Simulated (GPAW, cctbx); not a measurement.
# Convergence of structure factors with the cutoff: AlN

AlN in the hexagonal space group P6₃mc, a = 3.121 Å and c = 5.002 Å. Three structure factors of the conventional cell, by PBE in GPAW, with cutoffs from 250 eV to 750 eV on a 7 × 7 × 4 mesh. The geometry is the one relaxed with PBE.

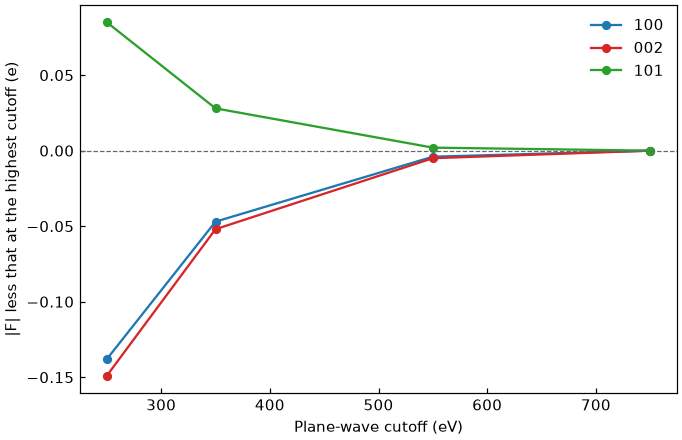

At 250 eV the worst of the three is off by 0.149 e from the last run. From 550 eV on, all three stay within 0.005 e of it. Bonding changes these structure factors by 0.51, 0.47 and 0.19 e.

Values given without a source come from calculations.

Wall times of the underlying runs (AlN), on shared hosts:

| program | run | level | atoms | k-mesh | cutoff | hardware | runs | wall time |
| --- | --- | --- | --- | --- | --- | --- | --- | --- |
| GPAW | SCF and density | PBE | 4 | 7×7×4 | 550 eV | 4 MPI ranks of AMD EPYC 9R14 (Zen 4) | 1 | 5.1 s |
| cctbx | structure factors | – | – | – | – | 1 thread of AMD EPYC 9R14 (Zen 4) | 2 | 0.21 to 0.22 s each |
| GPAW | SCF and density | PBE | 4 | 7×7×4 | 250 eV | 4 MPI ranks of AMD EPYC 9R14 (Zen 4) | 1 | 3.7 s |
| GPAW | SCF and density | PBE | 4 | 7×7×4 | 350 eV | 4 MPI ranks of AMD EPYC 9R14 (Zen 4) | 1 | 4 s |
| GPAW | SCF and density | PBE | 4 | 7×7×4 | 750 eV | 4 MPI ranks of AMD EPYC 9R14 (Zen 4) | 1 | 5.7 s |

Each time is that of one step. Some steps read the files of earlier runs, which need not all be listed here.
